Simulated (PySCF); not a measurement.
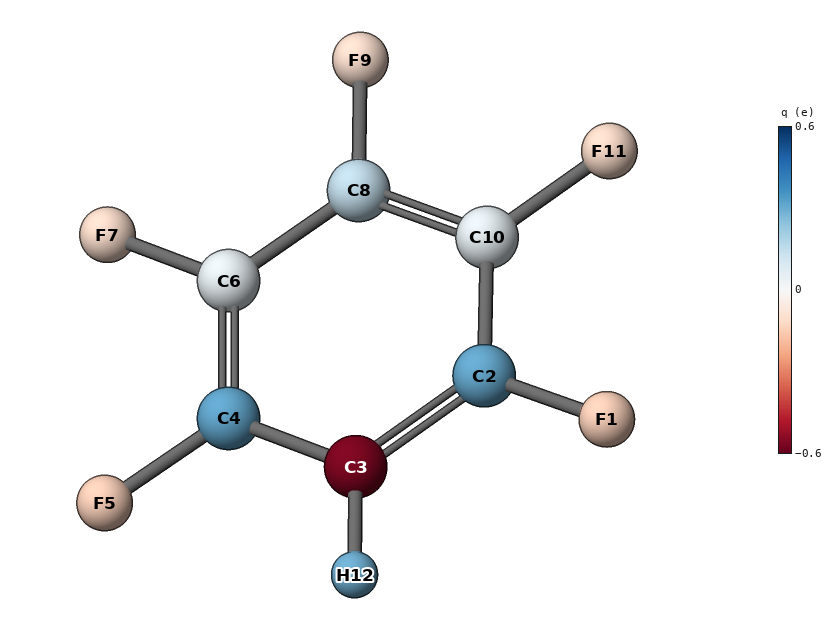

Atoms are coloured by their ESP-fitted charges. Computed geometry: PBE0-D3(BJ)/def2-SVP optimisation. No frequency run is at hand to confirm it as a minimum. Method: PBE0/pcSseg-1, gas phase (PySCF 2.14.0).

Q: Which atom carries the highest charge (most positive or least negative)?

A: C2, C4 (0.30 e).

Q: And the lowest?

A: C3 (−0.55 e).

Give the ESP-fitted charges atom by atom.

```
atom  value (e)
  F1      −0.14
  C2       0.30
  C3      −0.55
  C4       0.30
  F5      −0.14
  C6       0.04
  F7      −0.10
  C8       0.14
  F9      −0.10
 C10       0.05
 F11      −0.10
 H12       0.29
```

Timing: the PBE0/pcSseg-1 NMR shielding run behind this (12 atoms in its input) took 15 s of wall time on 2 threads of AMD EPYC 7R13, with a peak memory of 1.5 GiB. The host was shared with other jobs.
